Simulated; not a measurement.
**Run report: RbCdCO3F, geometry relaxation (part 1 of 2)**

- system: RbCdCO3F (P-6m2, 7 atoms in the cell)
- method: DFT PBEsol, scalar-relativistic, plane waves, PAW, no spin polarisation

The structure was built on a prototype by a generator; it need not be a known phase. Figures and captions count atoms from 1; the log counts them from 0 in places.

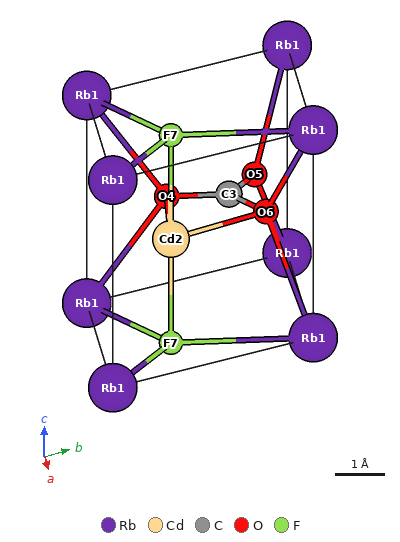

Figure 1. The structure as given in the input (ball-and-stick view of the cell of the calculation, seen at an oblique angle; atoms are numbered from 1 in the order of the input). An atom can appear more than once, as a periodic image.

**Input file**
```yaml
crystal:
  lattice:
    - [5.0880409568, 0.0, 0.0]
    - [-2.5440204784, 4.4063727241, 0.0]
    - [0.0, 0.0, 4.5368492553]
  atoms:
    - { symbol: Rb, position: [0.0, 0.0, 0.0] }
    - { symbol: Cd, position: [0.6666666667, 0.3333333333, 0.5] }
    - { symbol: C, position: [0.3333333333, 0.6666666667, 0.5] }
    - { symbol: O, position: [0.1873248821, 0.3746497641, 0.5] }
    - { symbol: O, position: [0.1873248821, 0.8126751179, 0.5] }
    - { symbol: O, position: [0.6253502359, 0.8126751179, 0.5] }
    - { symbol: F, position: [0.6666666667, 0.3333333333, 0.0] }
basis:
  ecutwfc: 420
kpoints:
  mp_grid: { grid: [6, 6, 6] }
hamiltonian:
  xc: pbesol
scf:
  occupations: { method: gaussian, width: 0.02 }
output:
  forces: true
  stress: true
  eigenvalues: true
  write_density: true
  write_potential: true
  elf: true
  volumetric_format: npy
relax:
  adjacent_minimum: "off"
  f_tol: 0.005
  max_steps: 80
  cell: { stress_tol: 0.05 }
```

Hardware: 2 threads of Arm Neoverse N1, 98 GiB of memory available, shared host.

Launch command:
```bash
dft run input.yaml --threads 2 --pin off --max-ram 5120MiB --backend cpu --events-out ev --progress --plain --runs-dir out
```

**What the program printed**
```
Engine: dft, aarch64-unknown-linux-gnu
Pseudopotentials: kind: paw
Pseudopotential: Rb, paw, valence charge 9, recommended cutoff 420 eV (normal), Rb.paw
Pseudopotential: Cd, paw, valence charge 20, recommended cutoff 420 eV (normal), Cd.paw
Pseudopotential: C, paw, valence charge 4, recommended cutoff 420 eV (normal), C.paw
Pseudopotential: O, paw, valence charge 6, recommended cutoff 420 eV (normal), O.paw
Pseudopotential: F, paw, valence charge 7, recommended cutoff 420 eV (normal), F.paw
Functional definition: PBEsol
  exchange = pbesol_x
  correlation = pbesol_c
Crystal: 7 atoms, lattice volume = 101.715 Å³
Basis set: ecut = 420 eV, 2025 PW (Γ), exchange–correlation on 72×72×64 points (8 copies of the dense FFT grid, shifted against one another)
Bands: 36, of which v1, the nominal top of the filled ones, is band 29 counted from 1 (28 counted from 0)
Symmetry: 12 space group operations
Space group: P-6m2 (ITA 187), of the structure as read, at distance tolerance 4.7e-5 Å
k-points: 28 of 216 (time reversal used)
Non-local potential: Rb, projectors of the file, l = 0: 3, l = 1: 2, l = 2: 2
Non-local potential: Cd, projectors of the file, l = 0: 3, l = 1: 2, l = 2: 2, l = 3: 1
Non-local potential: C, projectors of the file, l = 0: 2, l = 1: 2, l = 2: 1
Non-local potential: O, projectors of the file, l = 0: 2, l = 1: 2, l = 2: 1
Non-local potential: F, projectors of the file, l = 0: 2, l = 1: 2, l = 2: 1
PAW form: soft (Blöchl's): semilocal exchange-correlation on the pseudo side does not see the compensation charge
PAW frozen core: Rb, regenerated for the run's functional, and the local potential with it (the file was generated under x = pbe(κ = 0.804, μ = 0.2195149727645171), c = pbe(β = 0.06672455060314922))
PAW frozen core: Cd, regenerated for the run's functional, and the local potential with it (the file was generated under x = pbe(κ = 0.804, μ = 0.2195149727645171), c = pbe(β = 0.06672455060314922))
PAW frozen core: C, regenerated for the run's functional, and the local potential with it (the file was generated under x = pbe(κ = 0.804, μ = 0.2195149727645171), c = pbe(β = 0.06672455060314922))
PAW frozen core: O, regenerated for the run's functional, and the local potential with it (the file was generated under x = pbe(κ = 0.804, μ = 0.2195149727645171), c = pbe(β = 0.06672455060314922))
PAW frozen core: F, regenerated for the run's functional, and the local potential with it (the file was generated under x = pbe(κ = 0.804, μ = 0.2195149727645171), c = pbe(β = 0.06672455060314922))
PAW one-centre angular grid: Rb, 110 points (default); XC on 64 Gauss nodes
PAW one-centre angular grid: Cd, 590 points (default); XC on 64 Gauss nodes
PAW one-centre angular grid: C, 110 points (default); XC on 64 Gauss nodes
PAW one-centre angular grid: O, 110 points (default); XC on 64 Gauss nodes
PAW one-centre angular grid: F, 110 points (default); XC on 64 Gauss nodes
Initial density: superposition of atomic densities (neutral atoms: chi_scale 0, normalization atom), corrected by the library's trained network
Initial wavefunctions: pseudopotential atomic-orbital guess
Functional: x = pbesol(κ = 0.804, μ = 0.12345679012345678), c = pbesol(β = 0.046)
SCF iter   1: F=—  HF=-14132.545023 eV  |F-HF|=—  |Δ(HF+E_count)|=         —  Δρ=1.22e-2  dr2=1.08e-1  ethr=1.77e-3  ⟨swp⟩=6.8  Hψ=4367  notcnv=0  defer=1
preconditioner: auto → Resta (q_TF=auto, 2.484 Å⁻¹)  ε∞=3.8  [insulator: Δε(μ)=1.576 eV  Ē_g=15.574 eV  σ=0.020 eV  W_gap=1.00  n_scr=26 (ndim 8)  ℏωp=26.0 eV  f_vac=0.116  D(μ)=0.00/eV (n_scr^D=0)  ε∞_Penn≈3.8]
SCF iter   2: F=—  HF=-14132.517724 eV  |F-HF|=—  |Δ(HF+E_count)|=   2.73e-2  Δρ=3.09e-3  dr2=5.25e-3  ethr=1.86e-4  ⟨swp⟩=2.0  Hψ=2027  notcnv=0  defer=46
SCF iter   3: F=—  HF=-14132.517017 eV  |F-HF|=—  |Δ(HF+E_count)|=   7.07e-4  Δρ=1.12e-3  dr2=1.27e-3  ethr=9.05e-6  ⟨swp⟩=2.0  Hψ=1774  notcnv=0  defer=46
SCF iter   4: F=—  HF=-14132.517115 eV  |F-HF|=—  |Δ(HF+E_count)|=   9.83e-5  Δρ=7.53e-4  dr2=3.96e-4  ethr=2.19e-6  ⟨swp⟩=2.0  Hψ=1503  notcnv=0  defer=46
SCF iter   5: F=—  HF=-14132.517103 eV  |F-HF|=—  |Δ(HF+E_count)|=   1.24e-5  Δρ=1.58e-4  dr2=2.95e-5  ethr=6.83e-7  ⟨swp⟩=2.0  Hψ=1732  notcnv=0  defer=46
SCF iter   6: F=—  HF=-14132.517139 eV  |F-HF|=—  |Δ(HF+E_count)|=   3.65e-5  Δρ=5.02e-5  dr2=3.40e-6  ethr=5.09e-8  ⟨swp⟩=2.2  Hψ=1571  notcnv=0  defer=46
SCF iter   7: F=—  HF=-14132.517141 eV  |F-HF|=—  |Δ(HF+E_count)|=   2.08e-6  Δρ=1.57e-5  dr2=3.51e-7  ethr=5.85e-9  ⟨swp⟩=2.0  Hψ=1517  notcnv=0  defer=46
SCF iter   8: F=-14132.517142 eV  HF=-14132.517142 eV  |F-HF|=4.35e-8  |Δ(HF+E_count)|=   3.25e-7  Δρ=4.26e-6  dr2=3.64e-8  ethr=1.72e-10  ⟨swp⟩=15.4  Hψ=8371  notcnv=0
SCF 1 converged in 8 iterations: F = -14132.517142 eV  dr2 = 3.64e-8
  greatest PAW one-centre occupation: 1.000 electrons in one spin orbital (limit 2), on the Cd atom at site 1 (counted from 0), in its partial waves of l = 0
relax step   1: F+E_penalty+E_count = -14132.51714171 eV  Δ(F+E_penalty+E_count) = +0.000e0 eV  max|allowed force component| = 2.772e-3 eV/Å  Δτ_max = 0.0000 Å  P = -0.208 GPa  Ω = 101.715 Å³  (8 SCF iters, dr2 threshold 1.00e-7 eV, accepted)
Crystal: 7 atoms, lattice volume = 101.200 Å³
Basis set: ecut = 420 eV, 2001 PW (Γ), exchange–correlation on 72×72×64 points (8 copies of the dense FFT grid, shifted against one another)
Initial density: handed on by an earlier stage of this run
Initial wavefunctions: those handed on with the density
iter 1 solved again at ethr=7.18e-7 eV; its pass at ethr=3.10e-3 eV (dr2=4.16e-4 eV) is discarded
SCF iter   1: F=—  HF=-14132.519165 eV  |F-HF|=—  |Δ(HF+E_count)|=         —  Δρ=6.56e-4  dr2=2.95e-4  ethr=7.18e-7  ⟨swp⟩=2.9  Hψ=5082  notcnv=0
preconditioner: auto → Resta (q_TF=auto, 2.487 Å⁻¹)  ε∞=3.8  [insulator: Δε(μ)=1.705 eV  Ē_g=15.677 eV  σ=0.020 eV  W_gap=1.00  n_scr=26 (ndim 8)  ℏωp=26.1 eV  f_vac=0.114  D(μ)=0.00/eV (n_scr^D=0)  ε∞_Penn≈3.8]
SCF iter   2: F=—  HF=-14132.519092 eV  |F-HF|=—  |Δ(HF+E_count)|=   7.27e-5  Δρ=3.36e-4  dr2=5.87e-5  ethr=5.09e-7  ⟨swp⟩=2.0  Hψ=1390  notcnv=0
SCF iter   3: F=—  HF=-14132.519111 eV  |F-HF|=—  |Δ(HF+E_count)|=   1.84e-5  Δρ=1.36e-4  dr2=1.57e-5  ethr=1.01e-7  ⟨swp⟩=2.0  Hψ=1553  notcnv=0
SCF iter   4: F=—  HF=-14132.519108 eV  |F-HF|=—  |Δ(HF+E_count)|=   2.58e-6  Δρ=3.46e-5  dr2=1.46e-6  ethr=2.70e-8  ⟨swp⟩=2.9  Hψ=1794  notcnv=0
SCF iter   5: F=—  HF=-14132.519109 eV  |F-HF|=—  |Δ(HF+E_count)|=   5.54e-7  Δρ=1.51e-5  dr2=2.47e-7  ethr=2.52e-9  ⟨swp⟩=2.3  Hψ=1559  notcnv=0
SCF iter   6: F=-14132.519109 eV  HF=-14132.519109 eV  |F-HF|=3.12e-8  |Δ(HF+E_count)|=   2.69e-7  Δρ=8.32e-6  dr2=6.22e-8  ethr=3.52e-10  ⟨swp⟩=11.1  Hψ=7699  notcnv=0
SCF 2 converged in 6 iterations: F = -14132.519109 eV  dr2 = 6.22e-8
relax step   2: F+E_penalty+E_count = -14132.51910917 eV  Δ(F+E_penalty+E_count) = -1.967e-3 eV  max|allowed force component| = 2.356e-2 eV/Å  Δτ_max = 0.0030 Å  P = +0.110 GPa  Ω = 101.200 Å³  energy of the carried Pulay correction = +1.747e-3 eV  (6 SCF iters, dr2 threshold 2.04e-7 eV, accepted)
Crystal: 7 atoms, lattice volume = 101.388 Å³
iter 1 solved again at ethr=9.53e-8 eV; its pass at ethr=3.10e-3 eV (dr2=5.53e-5 eV) is discarded
SCF iter   1: F=—  HF=-14132.518563 eV  |F-HF|=—  |Δ(HF+E_count)|=         —  Δρ=2.21e-4  dr2=4.34e-5  ethr=9.53e-8  ⟨swp⟩=2.0  Hψ=4791  notcnv=0
preconditioner: auto → Resta (q_TF=auto, 2.486 Å⁻¹)  ε∞=3.8  [insulator: Δε(μ)=1.707 eV  Ē_g=15.668 eV  σ=0.020 eV  W_gap=1.00  n_scr=26 (ndim 8)  ℏωp=26.1 eV  f_vac=0.114  D(μ)=0.00/eV (n_scr^D=0)  ε∞_Penn≈3.8]
SCF iter   2: F=—  HF=-14132.518568 eV  |F-HF|=—  |Δ(HF+E_count)|=   4.49e-6  Δρ=1.15e-4  dr2=7.46e-6  ethr=7.49e-8  ⟨swp⟩=2.0  Hψ=1565  notcnv=0
SCF iter   3: F=—  HF=-14132.518566 eV  |F-HF|=—  |Δ(HF+E_count)|=   1.88e-6  Δρ=4.57e-5  dr2=2.15e-6  ethr=1.29e-8  ⟨swp⟩=2.0  Hψ=1520  notcnv=0
SCF iter   4: F=—  HF=-14132.518565 eV  |F-HF|=—  |Δ(HF+E_count)|=   5.06e-7  Δρ=1.33e-5  dr2=2.04e-7  ethr=3.70e-9  ⟨swp⟩=2.5  Hψ=1559  notcnv=0
SCF iter   5: F=-14132.518565 eV  HF=-14132.518565 eV  |F-HF|=2.94e-8  |Δ(HF+E_count)|=   4.06e-8  Δρ=4.96e-6  dr2=2.93e-8  ethr=1.74e-10  ⟨swp⟩=10.1  Hψ=7333  notcnv=0
SCF 3 converged in 5 iterations: F = -14132.518565 eV  dr2 = 2.93e-8
relax step   3: F+E_penalty+E_count = -14132.51856540 eV  Δ(F+E_penalty+E_count) = +5.438e-4 eV  max|allowed force component| = 5.037e-3 eV/Å  Δτ_max = 0.0010 Å  P = +0.011 GPa  Ω = 101.388 Å³  energy of the carried Pulay correction = +1.095e-3 eV  (5 SCF iters, dr2 threshold 1.01e-7 eV, accepted)
Crystal: 7 atoms, lattice volume = 101.415 Å³
iter 1 solved again at ethr=6.70e-9 eV; its pass at ethr=3.10e-3 eV (dr2=3.89e-6 eV) is discarded
SCF iter   1: F=—  HF=-14132.518460 eV  |F-HF|=—  |Δ(HF+E_count)|=         —  Δρ=4.74e-5  dr2=2.99e-6  ethr=6.70e-9  ⟨swp⟩=3.0  Hψ=5132  notcnv=0
preconditioner: auto → Resta (q_TF=auto, 2.486 Å⁻¹)  ε∞=3.8  [insulator: Δε(μ)=1.703 eV  Ē_g=15.667 eV  σ=0.020 eV  W_gap=1.00  n_scr=26 (ndim 8)  ℏωp=26.1 eV  f_vac=0.115  D(μ)=0.00/eV (n_scr^D=0)  ε∞_Penn≈3.8]
SCF iter   2: F=—  HF=-14132.518476 eV  |F-HF|=—  |Δ(HF+E_count)|=   1.51e-5  Δρ=2.79e-5  dr2=7.25e-7  ethr=5.15e-9  ⟨swp⟩=2.0  Hψ=1560  notcnv=0
SCF iter   3: F=—  HF=-14132.518475 eV  |F-HF|=—  |Δ(HF+E_count)|=   1.32e-7  Δρ=1.06e-5  dr2=2.67e-7  ethr=1.25e-9  ⟨swp⟩=2.0  Hψ=1518  notcnv=0
SCF iter   4: F=—  HF=-14132.518475 eV  |F-HF|=—  |Δ(HF+E_count)|=   2.69e-8  Δρ=4.29e-6  dr2=1.83e-8  ethr=4.60e-10  ⟨swp⟩=2.6  Hψ=1591  notcnv=0
SCF iter   5: F=-14132.518475 eV  HF=-14132.518475 eV  |F-HF|=2.54e-9  |Δ(HF+E_count)|=   1.24e-8  Δρ=1.60e-6  dr2=2.28e-9  ethr=2.12e-11  ⟨swp⟩=8.4  Hψ=6246  notcnv=0
SCF 4 converged in 5 iterations: F = -14132.518475 eV  dr2 = 2.28e-9
relax step   4: F+E_penalty+E_count = -14132.51847542 eV  Δ(F+E_penalty+E_count) = +8.998e-5 eV  max|allowed force component| = 2.221e-4 eV/Å  Δτ_max = 0.0000 Å  P = +0.002 GPa  Ω = 101.415 Å³  energy of the carried Pulay correction = +9.910e-4 eV  (5 SCF iters, dr2 threshold 1.23e-8 eV, accepted)
Initial wavefunctions: pseudopotential atomic-orbital guess (no wavefunctions were taken with the density)
iter 1 solved again at ethr=1.07e-7 eV; its pass at ethr=3.10e-3 eV (dr2=6.20e-5 eV) is discarded
SCF iter   1: F=—  HF=-14132.517528 eV  |F-HF|=—  |Δ(HF+E_count)|=         —  Δρ=2.77e-5  dr2=1.13e-7  ethr=1.07e-7  ⟨swp⟩=4.4  Hψ=7826  notcnv=0
preconditioner: auto → Resta (q_TF=auto, 2.486 Å⁻¹)  ε∞=3.8  [insulator: Δε(μ)=1.703 eV  Ē_g=15.667 eV  σ=0.020 eV  W_gap=1.00  n_scr=26 (ndim 8)  ℏωp=26.1 eV  f_vac=0.114  D(μ)=0.00/eV (n_scr^D=0)  ε∞_Penn≈3.8]
SCF iter   2: F=—  HF=-14132.517550 eV  |F-HF|=—  |Δ(HF+E_count)|=   2.13e-5  Δρ=1.32e-5  dr2=3.92e-8  ethr=1.94e-10  ⟨swp⟩=3.0  Hψ=2282  notcnv=0
SCF iter   3: F=—  HF=-14132.517550 eV  |F-HF|=—  |Δ(HF+E_count)|=   3.54e-8  Δρ=6.22e-6  dr2=5.61e-9  ethr=6.77e-11  ⟨swp⟩=2.0  Hψ=1564  notcnv=0
SCF iter   4: F=—  HF=-14132.517550 eV  |F-HF|=—  |Δ(HF+E_count)|=   1.11e-8  Δρ=7.81e-7  dr2=4.58e-10  ethr=9.67e-12  ⟨swp⟩=2.0  Hψ=1652  notcnv=0
SCF iter   5: F=—  HF=-14132.517550 eV  |F-HF|=—  |Δ(HF+E_count)|=  6.18e-11  Δρ=2.91e-7  dr2=8.37e-11  ethr=1.00e-12  ⟨swp⟩=2.0  Hψ=1673  notcnv=0
SCF iter   6: F=-14132.517550 eV  HF=-14132.517550 eV  |F-HF|=3.46e-11  |Δ(HF+E_count)|=  8.19e-11  Δρ=9.61e-8  dr2=2.03e-11  ethr=1.00e-12  ⟨swp⟩=6.7  Hψ=4962  notcnv=0
SCF 5 converged in 6 iterations: F = -14132.517550 eV  dr2 = 2.03e-11
relax step   5: F+E_penalty+E_count = -14132.51754979 eV  Δ(F+E_penalty+E_count) = +9.256e-4 eV  max|allowed force component| = 4.030e-4 eV/Å  Δτ_max = 0.0000 Å  P = -0.014 GPa  Ω = 101.415 Å³  stress off target by 3.35e-2 GPa  SCF on the basis re-selected at this cell (its energy is not comparable with the rows above)  (6 SCF iters)
```

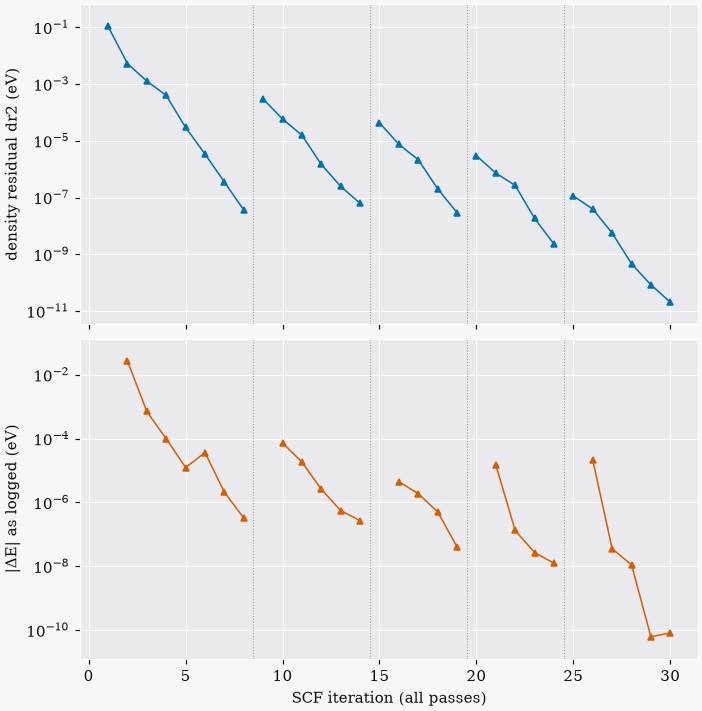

Figure 2. Convergence of the self-consistent field: density residual dr2 and size of the energy change against the SCF iteration. The dotted lines part the SCF passes of the relaxation: geometry steps, rejected trials and re-solves on a re-selected basis. The 5 passes take 5 to 8 iterations each, 30 in all.

Timing: the PBEsol cell relaxation behind this (7 atoms in its input) needed 54 s on 2 threads of Arm Neoverse N1. The machine was shared, so the time is rough. The program was a development build.
